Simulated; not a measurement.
## What a change does: single-point calculation on PH3O4

System: PH3O4, SMILES O=P(O)(O)O.
Method of run 1: RKS PBE-D4/def2-SVP.

Text and figures count atoms from 1; the logs count them from 0 in places.

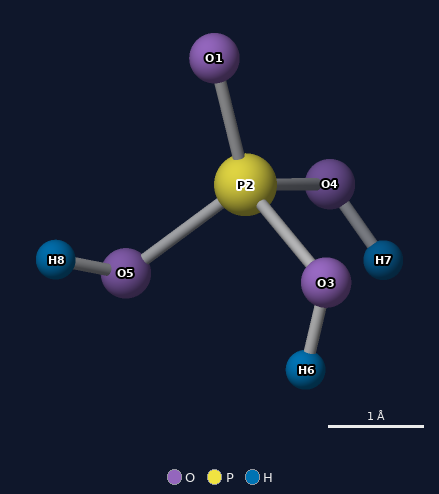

Figure 1. The structure as given in the input (ball-and-stick view, seen at a tilt; atoms are numbered from 1 in the order of the input). Bond lengths as drawn: H–O 0.98 Å and O–P 1.49 to 1.63 Å.

### The input, run 1
```yaml
crystal:
  periodic: [false, false, false]
  atoms:
    - { symbol: O, position_ang: [-1.313407, 0.458939, 0.90008] }
    - { symbol: P, position_ang: [-0.128548, 0.044043, 0.088946] }
    - { symbol: O, position_ang: [1.271341, -0.169793, 0.891406] }
    - { symbol: O, position_ang: [0.335683, 1.05571, -1.098866] }
    - { symbol: O, position_ang: [-0.251424, -1.364115, -0.718204] }
    - { symbol: H, position_ang: [1.81671, -0.826726, 0.415871] }
    - { symbol: H, position_ang: [1.305284, 0.998987, -1.20718] }
    - { symbol: H, position_ang: [-0.788097, -1.988581, -0.191796] }
basis:
  gaussian: { orbitals: def2-SVP }
hamiltonian:
  xc: pbe
  dispersion: d4
output:
  forces: true
```

Command:
```bash
dft run input.yaml --threads 1 --pin off --max-ram 2560MiB --backend cpu --events-out ev --progress --plain --runs-dir out
```

Hardware: 1 thread of Arm Neoverse V1, 24 GiB of memory available, shared host.

### Output (run 1)
```
Engine: dft, aarch64-unknown-linux-gnu
Functional definition: PBE
  parameter kappa = 0.804
  parameter beta = 0.06672455060314922
  exchange = pbe_x(kappa = kappa, mu = beta*pi^2/3)
  correlation = pbe_c(beta = beta)
953 factors; their error is unknown
mean field evaluation 1: about -17490.6900 eV, gradient 9.5e1 eV
mean field evaluation 2: about -17437.8005 eV, gradient 1.9e2 eV
mean field evaluation 4: about -17505.8410 eV, gradient 9.3e0 eV
mean field evaluation 8: about -17505.9868 eV, gradient 9.9e-2 eV
mean field evaluation 16: about -17505.9569 eV, gradient 2.5e-5 eV
mean field -17505.95694362 eV, -643.3320517141 hartree, gradient 2.5e-5 eV, S^2 0.000000; 0 other end points of the search recorded, 0 dependent functions left out
the calculation of the forces begins
reference -17505.95696590 eV, -643.3320525331 hartree; 25, 25 occupied and 64, 64 virtual orbitals, 953 factors
Total energy: -17506.11808536 eV, -643.3379735640 hartree
Atom 0 at    -1.313407     0.458939     0.900080 Å, force     0.655359    -0.160823    -0.337760 eV/Å
Atom 1 at    -0.128548     0.044043     0.088946 Å, force    -0.555641     0.571745     0.132349 eV/Å
Atom 2 at     1.271341    -0.169793     0.891406 Å, force     0.469904    -0.010956     0.513036 eV/Å
Atom 3 at     0.335683     1.055710    -1.098866 Å, force    -0.196134     0.048594    -0.108503 eV/Å
Atom 4 at    -0.251424    -1.364115    -0.718204 Å, force    -0.144516    -0.491129    -0.271722 eV/Å
Atom 5 at     1.816710    -0.826726     0.415871 Å, force    -0.025010    -0.078065     0.149461 eV/Å
Atom 6 at     1.305284     0.998987    -1.207180 Å, force    -0.103298     0.132584    -0.014614 eV/Å
Atom 7 at    -0.788097    -1.988581    -0.191796 Å, force    -0.100664    -0.011949    -0.062247 eV/Å
Dipole moment:     0.689110    -0.586076    -0.286241 e Å
```

For run 2 the input was changed thus:
```diff
-    - { symbol: H, position_ang: [1.305284, 0.998987, -1.20718] }
+    - { symbol: H, position_ang: [0.167463, 0.632848, -1.963716] }
```

Predict how the results change.

With the same method and basis, run 2 lies 0.6 kcal/mol lower. The largest force goes from 0.808 to 0.903 eV/Å.

### Output (run 2)
```
Engine: dft, aarch64-unknown-linux-gnu
Functional definition: PBE
  parameter kappa = 0.804
  parameter beta = 0.06672455060314922
  exchange = pbe_x(kappa = kappa, mu = beta*pi^2/3)
  correlation = pbe_c(beta = beta)
953 factors; their error is unknown
mean field evaluation 1: about -17490.7421 eV, gradient 9.5e1 eV
mean field evaluation 2: about -17439.5587 eV, gradient 1.8e2 eV
mean field evaluation 4: about -17505.8650 eV, gradient 9.2e0 eV
mean field evaluation 8: about -17506.0072 eV, gradient 9.6e-2 eV
mean field evaluation 16: about -17505.9810 eV, gradient 2.9e-5 eV
mean field -17505.98099414 eV, -643.3329355547 hartree, gradient 2.9e-5 eV, S^2 0.000000; 0 other end points of the search recorded, 0 dependent functions left out
the calculation of the forces begins
reference -17505.98101633 eV, -643.3329363699 hartree; 25, 25 occupied and 64, 64 virtual orbitals, 953 factors
Total energy: -17506.14196189 eV, -643.3388510103 hartree
Atom 0 at    -1.313407     0.458939     0.900080 Å, force     0.624271    -0.202483    -0.120381 eV/Å
Atom 1 at    -0.128548     0.044043     0.088946 Å, force    -0.154289     0.698940     0.550402 eV/Å
Atom 2 at     1.271341    -0.169793     0.891406 Å, force    -0.051980     0.043139     0.558269 eV/Å
Atom 3 at     0.335683     1.055710    -1.098866 Å, force    -0.092553    -0.191787    -0.344526 eV/Å
Atom 4 at    -0.251424    -1.364115    -0.718204 Å, force    -0.152035    -0.596795    -0.503056 eV/Å
Atom 5 at     1.816710    -0.826726     0.415871 Å, force     0.012062     0.121727     0.005213 eV/Å
Atom 6 at     0.167463     0.632848    -1.963716 Å, force    -0.074553     0.129956    -0.049169 eV/Å
Atom 7 at    -0.788097    -1.988581    -0.191796 Å, force    -0.110922    -0.002699    -0.096753 eV/Å
Dipole moment:     0.324615    -0.708318    -0.547786 e Å
```

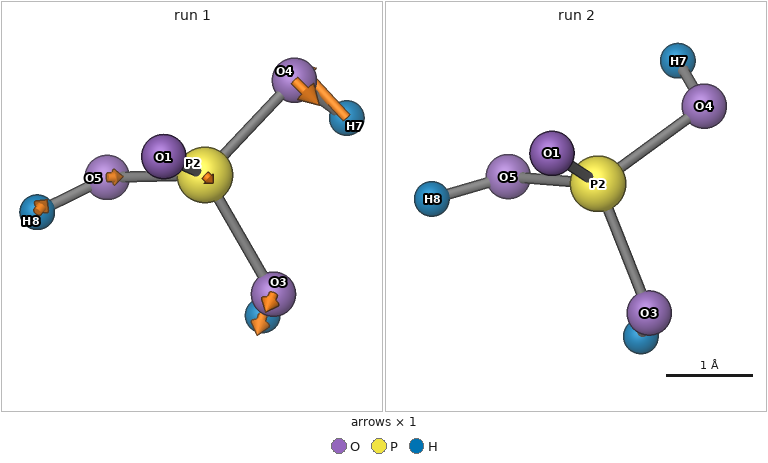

Figure 2. The two input geometries at one scale (ball-and-stick view, seen at a tilt). The orange arrows on the first give the shifts of the atoms after the best rigid fit, at true length. An H atom moves most after the best rigid fit: 0.91 Å. Largest moves by element: H 0.91 Å, O 0.43 Å, P 0.15 Å.

### The two runs side by side

| quantity | run 1 | run 2 |
| --- | --- | --- |
| outcome | converged | converged |
| total energy (hartree) | −643.337974 | −643.338851 |
| largest force (eV/Å) | 0.808 | 0.903 |
| basis functions | 89 | 89 |
| wall time (shared host) | 2.4 s | 2.2 s |
